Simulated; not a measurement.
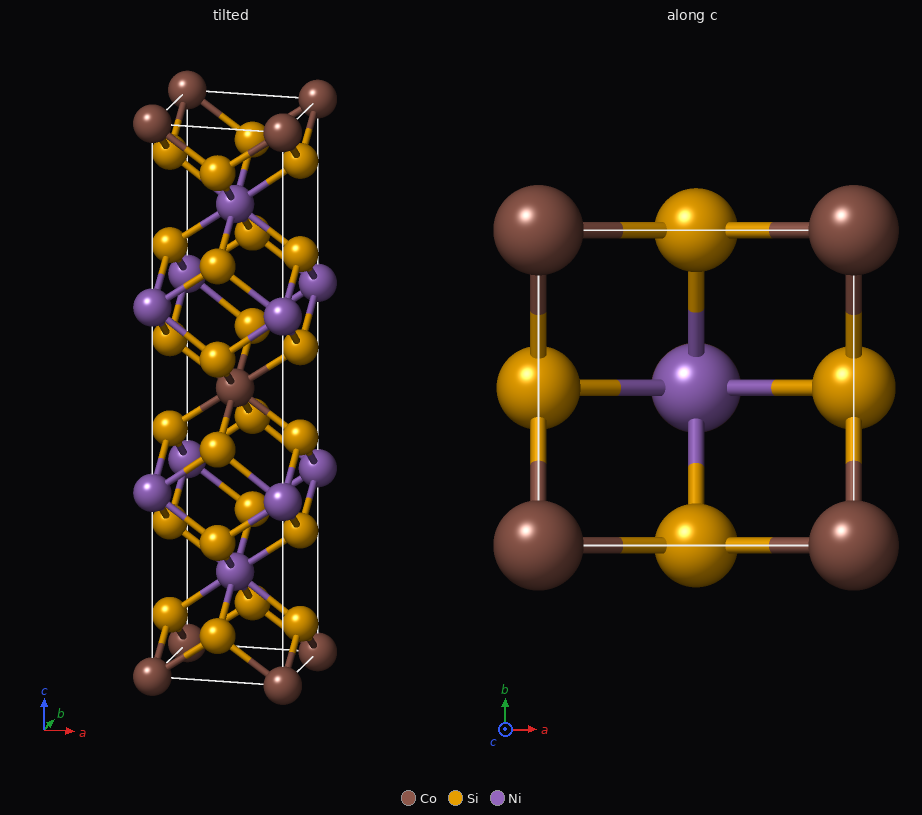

Structure drawing (ball-and-stick), viewed slightly off an axis and along the c axis. Lines trace the edges of the conventional unit cell. Cell: a = 3.82 Å, b = 3.82 Å, c = 16.18 Å, α = 90.00°, β = 90.00°, γ = 90.00°.

The model was built from a structure type filled with these elements by a generator (whether the compound takes this form wasn't checked). Earlier steps of the study may have refined or changed the cell and positions. A calculation with the program used it as input.

> What can be read from this drawing?

The solid is CoSi₆Ni₂. The lattice is body-centred tetragonal and the space group I4/mmm (No. 139). Cell content 2 Co, 12 Si, 4 Ni; Z = 2. The Co atoms are each bonded to eight Si in a cubic arrangement at about 2.3 Å. Each Ni atom is coordinated by eight Si in a cubic arrangement at about 2.3 Å. Si takes two kinds of site: 4d with four Ni in a tetrahedral arrangement at about 2.3 Å; 8g with two Ni and two Co in a tetrahedral arrangement (about 2.4 Å to Ni, 2.3 Å to Co). The bonds build a three-dimensional framework.

Level of theory and settings: unnamed code, DFT r2SCAN, scalar-relativistic, plane waves, PAW, an energy cutoff of 500 eV, k-points about 0.17 Å⁻¹ apart, Gaussian smearing of 0.1 eV, no spin polarisation (a spin-restricted run, not always the ground state).

> What does the calculation say: metal or gapped?

A metal: bands cross the Fermi level.

> What charge does Bader's analysis assign to each element?

Co -0.97 e; Si +0.49 e; Ni -0.97 e.

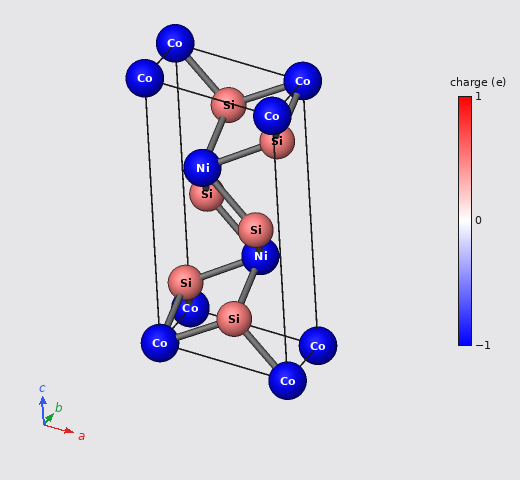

The atoms coloured by those charges. The run's cell of 9 atoms is drawn in a reduced setting, so axes and origin can differ from the first picture.

> Do the forces and the stress vanish for this geometry?

No. The largest force is 0.02 eV/Å. The pressure is -5.3 GPa, so the cell would contract.

Time and hardware: the r2SCAN single point behind this (9 atoms in its input) took 2.3 min on 4 threads of Intel Xeon at 2.7 GHz, with a peak memory of 2.8 GiB. Launch command: `dft run input.yaml --threads 4 --pin off --max-ram 8192MiB --backend cpu --events-out ev --progress --plain --runs-dir out`. The host was shared, so the time is rough. The program was a development build.
